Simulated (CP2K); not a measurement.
# SiCl4 (silicon tetrachloride): PBE0/TZV2P-MOLOPT-PBE0-GTH (core potential)

Aim: the energy change on altering one bond length of SiCl4 (silicon tetrachloride) at PBE0/TZV2P-MOLOPT-PBE0-GTH (core potential), from 2 runs. 

Program for the calculation: CP2K 2026.2.

3 further runs of the same task are left out: 1 that didn't finish, 2 set aside as unsound or not needed.

## 1. The structure to begin with

SiCl4 has 5 atoms, charge 0, and is taken as a singlet. SMILES: `Cl[Si](Cl)(Cl)Cl`. The shape is that of a PBE0-D4/def2-TZVP optimisation.

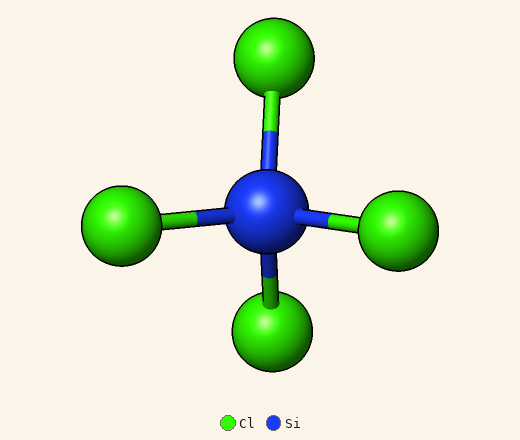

Viewed from a chosen angle; chlorine green, silicon blue.

## 2. The energy at PBE0/TZV2P-MOLOPT-PBE0-GTH (core potential)

The input, molecule.xyz:

```xyz
5

Cl    -0.962600    -0.087600     1.762300
Si     0.010000    -0.014700    -0.008300
Cl     1.655400    -1.185900     0.078100
Cl    -1.212100    -0.676900    -1.476100
Cl     0.559300     1.891400    -0.397500
```

The input, molecule.inp:

```
&GLOBAL
    PROJECT molecule
    RUN_TYPE ENERGY
    PRINT_LEVEL MEDIUM
&END GLOBAL

&FORCE_EVAL
    METHOD Quickstep
    &DFT
        BASIS_SET_FILE_NAME BASIS_MOLOPT_UZH
        BASIS_SET_FILE_NAME BASIS_ADMM_UZH
        POTENTIAL_FILE_NAME POTENTIAL_UZH
        CHARGE 0
        MULTIPLICITY 1
        &QS
            METHOD GPW
            EPS_DEFAULT 1.0E-10
        &END QS
        &MGRID
            CUTOFF 400
            REL_CUTOFF 50
            NGRIDS 4
        &END MGRID
        &POISSON
            PERIODIC NONE
            POISSON_SOLVER MULTIPOLE
        &END POISSON
        &SCF
            SCF_GUESS ATOMIC
            EPS_SCF 1.0E-06
            MAX_SCF 40
            &OT ON
                MINIMIZER DIIS
                PRECONDITIONER FULL_ALL
            &END OT
            &OUTER_SCF
                EPS_SCF 1.0E-06
                MAX_SCF 5
            &END OUTER_SCF
        &END SCF
        &XC
            &XC_FUNCTIONAL
                &PBE
                    SCALE_X 0.75
                    SCALE_C 1.0
                &END PBE
            &END XC_FUNCTIONAL
            &HF
                FRACTION 0.25
                &SCREENING
                    EPS_SCHWARZ 1.0E-09
                    SCREEN_ON_INITIAL_P F
                &END SCREENING
                &INTERACTION_POTENTIAL
                    POTENTIAL_TYPE COULOMB
                &END INTERACTION_POTENTIAL
                &MEMORY
                    MAX_MEMORY 1050
                &END MEMORY
            &END HF
        &END XC
        &AUXILIARY_DENSITY_MATRIX_METHOD
            ADMM_TYPE ADMMS
            EXCH_CORRECTION_FUNC PBEX
        &END AUXILIARY_DENSITY_MATRIX_METHOD
        &PRINT
            &MOMENTS
                PERIODIC F
                REFERENCE COM
                MAX_MOMENT 1
            &END MOMENTS
            &MO_CUBES
                NLUMO 5
                NHOMO -1
                WRITE_CUBE F
            &END MO_CUBES
            &HIRSHFELD OFF
            &END HIRSHFELD
        &END PRINT
    &END DFT
    &SUBSYS
        &CELL
            ABC [angstrom] 9.9 10.1 10.2
            PERIODIC NONE
        &END CELL
        &TOPOLOGY
            COORD_FILE_NAME molecule.xyz
            COORD_FILE_FORMAT XYZ
            &CENTER_COORDINATES
            &END CENTER_COORDINATES
        &END TOPOLOGY
        &KIND Cl
            BASIS_SET ORB TZV2P-MOLOPT-PBE0-GTH-q7
            BASIS_SET AUX_FIT admm-tzp-q7
            POTENTIAL GTH-PBE0-q7
        &END KIND
        &KIND Si
            BASIS_SET ORB TZV2P-MOLOPT-PBE0-GTH-q4
            BASIS_SET AUX_FIT admm-tzp-q4
            POTENTIAL GTH-PBE0-q4
        &END KIND
    &END SUBSYS
&END FORCE_EVAL
```

The run is started by

```
$ OMP_NUM_THREADS=1 cp2k.psmp molecule.inp > molecule.out
```

The program printed:

```text
CP2K| version string:                                       CP2K version 2026.2
[...]
 GLOBAL| Method name                                                        CP2K
[...]
 GLOBAL| Run type                                                         ENERGY
[...]
 DFT| Spin restricted Kohn-Sham (RKS) calculation                            RKS
 DFT| Multiplicity                                                             1
[...]
 DFT| Charge                                                                   0
[...]
 FUNCTIONAL| PBE:
 QS| Method:                                                                 GPW
[...]
 QS| Density cutoff [a.u.]:                                                200.0
[...]
 QS| Relative density cutoff [a.u.]:                                        25.0
[...]
                             - Atoms:                                          5
[...]
                             - Spherical basis functions:                    145
[...]
 Number of electrons:                                                         32
[...]
     1 OT DIIS     0.15E+00    3.1     0.08451786       -62.3033818171 -6.23E+01
[...]
    26 OT DIIS     0.15E+00    2.4     0.00000092       -64.1109074613 -1.72E-10
  *** SCF run converged in    26 steps ***
[...]
  Overlap energy of the core charge distribution:               0.00000000963347
  Self energy of the core charge distribution:               -143.99951619422816
  Core Hamiltonian energy:                                     33.09506152288081
  Hartree energy:                                              59.75090937653785
  Exchange-correlation energy:                                 -9.99516537613380
  Hartree-Fock Exchange energy:                                -2.96219680003554
  Total energy:                                               -64.11090746134536
[...]
                     Mulliken Population Analysis
 #  Atom  Element  Kind  Atomic population                           Net charge
       1     Cl       1          7.215061                             -0.215061
       2     Si       2          3.139156                              0.860844
       3     Cl       1          7.215385                             -0.215385
       4     Cl       1          7.215960                             -0.215960
       5     Cl       1          7.214438                             -0.214438
 # Total charge                             32.000000                 -0.000000
[...]
  Dipole moment [Debye]
    X=  0.6377363E-02 Y=  0.1626063E-01 Z=  0.7522828E-02  Total=      0.0190177
[...]
 HOMO - LUMO gap [eV] :    8.756453
 ENERGY| Total FORCE_EVAL ( QS ) energy [hartree]            -64.110907461345363
[...]
```

Run time: 65 s. Hardware: 1 thread of Arm Neoverse V1, shared host; peak memory 0.92 GiB.

## 3. The distorted shape, same level

The input, job.inp:

```
&GLOBAL
 PROJECT job
 RUN_TYPE ENERGY
 PRINT_LEVEL MEDIUM
&END GLOBAL

&FORCE_EVAL
 METHOD QS
 &DFT
  BASIS_SET_FILE_NAME BASIS_MOLOPT_UZH
  BASIS_SET_FILE_NAME BASIS_ADMM_UZH
  POTENTIAL_FILE_NAME POTENTIAL_UZH
  # Quickstep
  &QS
   METHOD GPW
   EPS_DEFAULT 1.0E-10
  &END QS
  &MGRID
   CUTOFF 400
   REL_CUTOFF 50
   NGRIDS 4
  &END MGRID
  &POISSON
   PERIODIC NONE
   POISSON_SOLVER MULTIPOLE
  &END POISSON
  &SCF
   SCF_GUESS ATOMIC
   EPS_SCF 1.0E-06
   MAX_SCF 30
   &OT
    MINIMIZER DIIS
    PRECONDITIONER FULL_ALL
   &END OT
   &OUTER_SCF
    EPS_SCF 1.0E-06
    MAX_SCF 5
   &END OUTER_SCF
  &END SCF
  # exchange and correlation
  &XC
   &XC_FUNCTIONAL
    &PBE
     SCALE_X 0.75
     SCALE_C 1.0
    &END PBE
   &END XC_FUNCTIONAL
   &HF
    FRACTION 0.25
    &SCREENING
     EPS_SCHWARZ 1.0E-09
    &END SCREENING
    &MEMORY
     MAX_MEMORY 1050
    &END MEMORY
   &END HF
  &END XC
  &AUXILIARY_DENSITY_MATRIX_METHOD
   ADMM_TYPE ADMMS
   EXCH_CORRECTION_FUNC PBEX
  &END AUXILIARY_DENSITY_MATRIX_METHOD
  # extra output
  &PRINT
   &MOMENTS
    PERIODIC F
    REFERENCE COM
    MAX_MOMENT 1
   &END MOMENTS
   &MO_CUBES
    NLUMO 5
    NHOMO -1
    WRITE_CUBE F
   &END MO_CUBES
   &HIRSHFELD OFF
   &END HIRSHFELD
  &END PRINT
 &END DFT
 &SUBSYS
  &CELL
   ABC 9.9 12.4 10.2
   PERIODIC NONE
  &END CELL
  &COORD
   UNIT bohr
   Cl    -3.0646936    -4.4879843     4.2128496
   Si    -1.2267459    -4.3502232     0.8669005
   Cl     1.8826094    -6.5634705     1.0301729
   Cl    -3.5361802    -5.6015999    -1.9068395
   Cl     1.0569238     3.5742280    -0.7511661
  &END COORD
  &TOPOLOGY
   &CENTER_COORDINATES
   &END CENTER_COORDINATES
  &END TOPOLOGY
  &KIND Cl
   BASIS_SET ORB TZV2P-MOLOPT-PBE0-GTH-q7
   BASIS_SET AUX_FIT admm-tzp-q7
   POTENTIAL GTH-PBE0-q7
  &END KIND
  &KIND Si
   BASIS_SET ORB TZV2P-MOLOPT-PBE0-GTH-q4
   BASIS_SET AUX_FIT admm-tzp-q4
   POTENTIAL GTH-PBE0-q4
  &END KIND
 &END SUBSYS
&END FORCE_EVAL
```

The run is started by

```
$ OMP_NUM_THREADS=1 cp2k.psmp job.inp > job.out
```

The program printed:

```text
CP2K| version string:                                       CP2K version 2026.2
[...]
 GLOBAL| Method name                                                        CP2K
[...]
 GLOBAL| Run type                                                         ENERGY
[...]
 DFT| Spin restricted Kohn-Sham (RKS) calculation                            RKS
 DFT| Multiplicity                                                             1
[...]
 DFT| Charge                                                                   0
[...]
 FUNCTIONAL| PBE:
 QS| Method:                                                                 GPW
[...]
 QS| Density cutoff [a.u.]:                                                200.0
[...]
 QS| Relative density cutoff [a.u.]:                                        25.0
[...]
                             - Atoms:                                          5
[...]
                             - Spherical basis functions:                    145
[...]
 Number of electrons:                                                         32
[...]
     1 OT DIIS     0.15E+00    3.7     0.09380739       -62.4688996379 -6.25E+01
[...]
     7 OT DIIS     0.15E+00    3.1     0.00000085       -63.9172175233 -7.36E-09
  *** SCF run converged in     7 steps ***
[...]
  Overlap energy of the core charge distribution:               0.00000000722508
  Self energy of the core charge distribution:               -143.99951619422816
  Core Hamiltonian energy:                                     32.81738730450479
  Hartree energy:                                              60.01827561537669
  Exchange-correlation energy:                                 -9.85382191770136
  Hartree-Fock Exchange energy:                                -2.89954233852478
  Total energy:                                               -63.91721752334774
[...]
                     Mulliken Population Analysis
 #  Atom  Element  Kind  Atomic population                           Net charge
       1     Cl       1          7.132824                             -0.132824
       2     Si       2          3.227027                              0.772973
       3     Cl       1          7.131920                             -0.131920
       4     Cl       1          7.133843                             -0.133843
       5     Cl       1          7.374387                             -0.374387
 # Total charge                             32.000000                  0.000000
[...]
  Dipole moment [Debye]
    X= -0.2164810E+01 Y= -0.7487549E+01 Z=  0.1540831E+01  Total=      7.9450586
[...]
 HOMO - LUMO gap [eV] :    1.312475
 ENERGY| Total FORCE_EVAL ( QS ) energy [hartree]            -63.917217523347745
[...]
```

Wall time 2 min (1 thread of Arm Neoverse V1, shared host); peak memory 1.1 GiB.

## 4. Summary of results

Level: PBE0/TZV2P-MOLOPT-PBE0-GTH (core potential).

| quantity | value |
| --- | --- |
| first shape: total energy | -64.11091 Eh |
| first shape: dipole moment | 0.02 D |
| first shape: HOMO energy | -9.52 eV |
| first shape: LUMO energy | -0.76 eV |
| first shape: HOMO–LUMO gap | 8.76 eV |
| distorted shape: total energy | -63.91722 Eh |
| distorted shape: dipole moment | 7.95 D |
| distorted shape: HOMO energy | -7.31 eV |
| distorted shape: LUMO energy | -5.99 eV |
| distorted shape: HOMO–LUMO gap | 1.31 eV |
| energy change with the Si2–Cl5 bond stretched from 2.021 to 4.447 Å | 5.271 eV |

In words: One bond (distorted shape) is far stretched, which a spin-restricted single reference describes badly; a broken-symmetry solution may lie lower. With the Si2–Cl5 bond stretched from 2.021 to 4.447 Å the energy rises by 5.27 eV (509 kJ/mol). A restricted reference can't describe the breaking bond well at this length.
